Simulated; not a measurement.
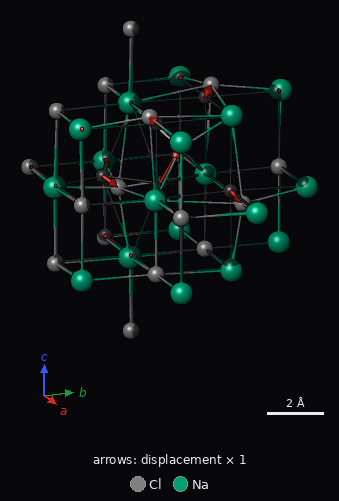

A relaxation of a defect cell of composition Cl$_{33}$Na$_{32}$ (cell charge −1). The starting structure is drawn faded, the final one solid; red arrows show the displacements, at their true length.

A ball-and-stick model of the atoms within 5.8 Å of the atom that moves most (axes of the cell of the calculation (origin shifted)), seen slightly off an axis.

Theory: DFT, PBEsol, PAW, plane waves. Set-up: plane-wave cutoff 420 eV; k-point mesh 1 × 1 × 1; mesh shifted by (0.25, 0.25, 0.25); no spin polarisation; atoms relaxed in a fixed cell; force threshold 0.03 eV/Å; at most 80 steps.

Which element moves most?

Chlorine: up to 1.60 Å, against 0.15 Å for sodium.

What did the optimiser do to the structure, and how much energy did it gain?

Over 13 geometry steps the energy falls by 4.082 eV per cell of the calculation. The largest force component goes from 2.9 to 0.016 eV/Å. The atom that moves furthest is a Cl atom (1.60 Å along [1 1 2]). Largest moves by element: Cl 1.60 Å, Na 0.15 Å. The cell doesn't change. Near-neighbour distances that change, for instance: Cl–Na 3.048 → 4.766 Å, Cl–Na 3.959 → 2.503 Å, Cl–Cl 2.300 → 3.045 Å, Cl–Cl 2.830 → 3.571 Å. New bonds form: Cl–Na (3.96 → 2.50 Å). Bonds break: Cl–Na (3.05 → 4.77 Å). Among the angles between lasting bonds that change: Cl–Na–Cl 158.4° → 123.5°, Cl–Na–Cl 89.8° → 124.2°, Cl–Na–Cl 157.5° → 123.5°.

Limits of the set-up: the cell is charged, on a uniform background, and energies carry no finite-size correction.

The PBEsol relaxation behind this (65 atoms in its input) took 14 s (wall time) on one NVIDIA GB300 GPU, with 8 threads of Arm Neoverse V2. Launch command: `dft run in.yaml --threads 8 --pin off --max-ram 118750MiB --runs-dir r --events-out ev --progress --plain --backend cuda --devices 0,`. The host was shared with other jobs. The program was a development build.
